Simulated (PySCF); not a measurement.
Ru⁺: atomic calculation

Ru⁺, configuration 1s2 2s2 2p6 3s2 3p6 3d10 4s2 4p6 4d6 5p1, multiplicity 6. Computed at this level: unrestricted r2SCANh, aug-cc-pVTZ-DK, spin-free X2C-1e, Gaussian nucleus (PySCF).

**Input**
```python
from pyscf import gto, scf, dft, mp, cc
import basis_set_exchange as bse
mol = gto.M(atom="Ru 0 0 0", charge=1, spin=5, symmetry="D2h",
            basis=gto.basis.parse(bse.get_basis("aug-cc-pVTZ-DK", elements=["Ru"], fmt="nwchem")),
            nucmod="G")
mf = dft.UKS(mol, xc="HYB_MGGA_XC_R2SCANH").sfx2c1e()
mf.irrep_nelec = {'Ag': (8, 6), 'B1g': (2, 2), 'B2g': (2, 1), 'B3g': (2, 1), 'B1u': (4, 3), 'B2u': (3, 3), 'B3u': (3, 3)}
mf.kernel()
```

The script is an equivalent of what the driver set up; the driver started from orbitals of its own, so the log can be shorter than this script's would be, and it computed the properties (radii, ⟨L²⟩, response) afterwards. It held the occupations shell by shell, which the script's counts by irreducible representation don't always enforce.

**Output (extracts)**
```
damping factor = 0
level_shift factor = 0
DIIS = <class 'pyscf.scf.diis.CDIIS'>
diis_start_cycle = 1
diis_space = 10
diis_damp = 0
SCF conv_tol = 1e-09
SCF conv_tol_grad = None
number electrons alpha = 24  beta = 19
XC functionals = HYB_MGGA_XC_R2SCANH
    M. Bursch, H. Neugebauer, S. Ehlert, and S. Grimme.,  J. Chem. Phys. 156, 134105 (2022)
cycle= 1 E= -4529.70731688508  delta_E= -0.0093  |g|= 0.0339  |ddm|= 0.269
cycle= 2 E= -4529.70756126434  delta_E= -0.000244  |g|= 0.00736  |ddm|= 0.0907
cycle= 3 E= -4529.70757448289  delta_E= -1.32e-05  |g|= 0.00144  |ddm|= 0.0242
cycle= 4 E= -4529.7075760682  delta_E= -1.59e-06  |g|= 0.000873  |ddm|= 0.0105
cycle= 5 E= -4529.70757630384  delta_E= -2.36e-07  |g|= 0.000106  |ddm|= 0.00146
cycle= 6 E= -4529.70757630981  delta_E= -5.97e-09  |g|= 1.14e-05  |ddm|= 0.000392
cycle= 7 E= -4529.70757630987  delta_E= -5.91e-11  |g|= 1.1e-06  |ddm|= 1.78e-05
converged SCF energy = -4529.70757630987  <S^2> = 8.7521454  2S+1 = 6.0007151
```

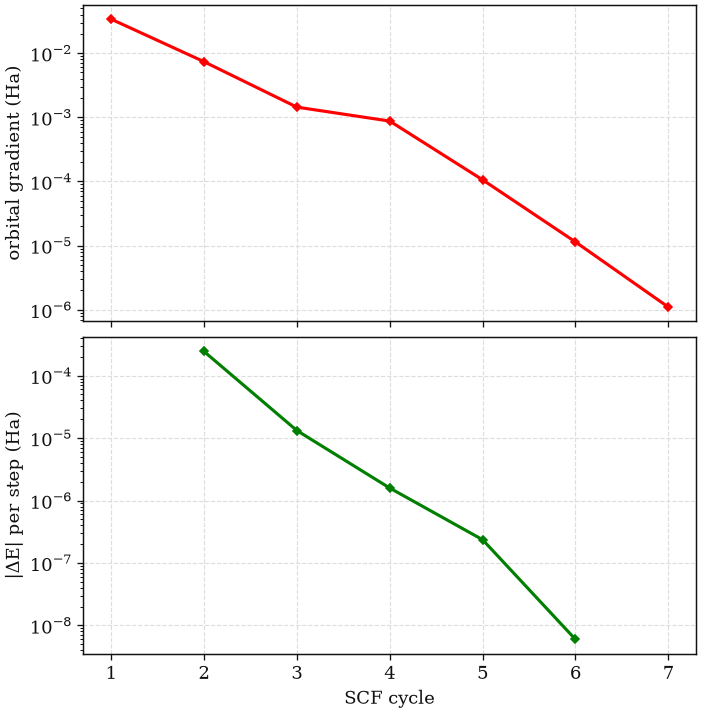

*Convergence: orbital gradient and change of the energy from step to step (the smallest changes aren't drawn) against the SCF cycle.*

The residual falls at every step. It goes from 0.034 to 1.1×10⁻⁶ in 7 steps.

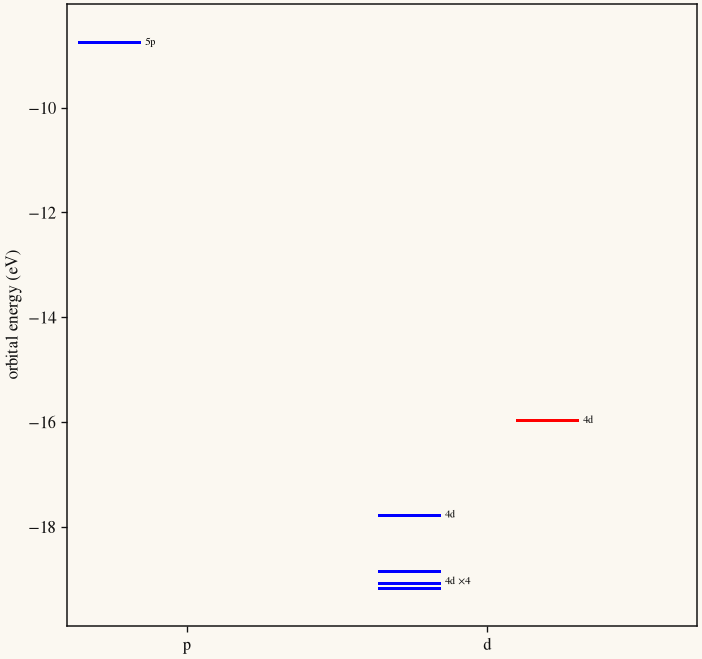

*Orbital energies of the mean field, from the top down to −19.2 eV, by angular momentum, α spin at the left of each column and β at the right; ×n counts the orbitals under one label. Empty levels that the record names by l alone aren't drawn.*

The highest filled orbital is 5p α at −8.75 eV, the lowest empty one d β at −13.1 eV.

**Summary**

- outcome: converged
- total energy: −4529.7076 hartree
- ⟨S²⟩: 8.752
- ⟨L²⟩: 8.04
- SCF iterations: 7
- hardware: 1 CPU thread, shared host
- CPU time: 6.5 s (integrals apart)

**Notes**

The driver held the occupations shell by shell, and empty s levels lie below the filled 5p. This is not the ground configuration of the species. ⟨L²⟩ departs from that of the intended term, so the determinant mixes terms.
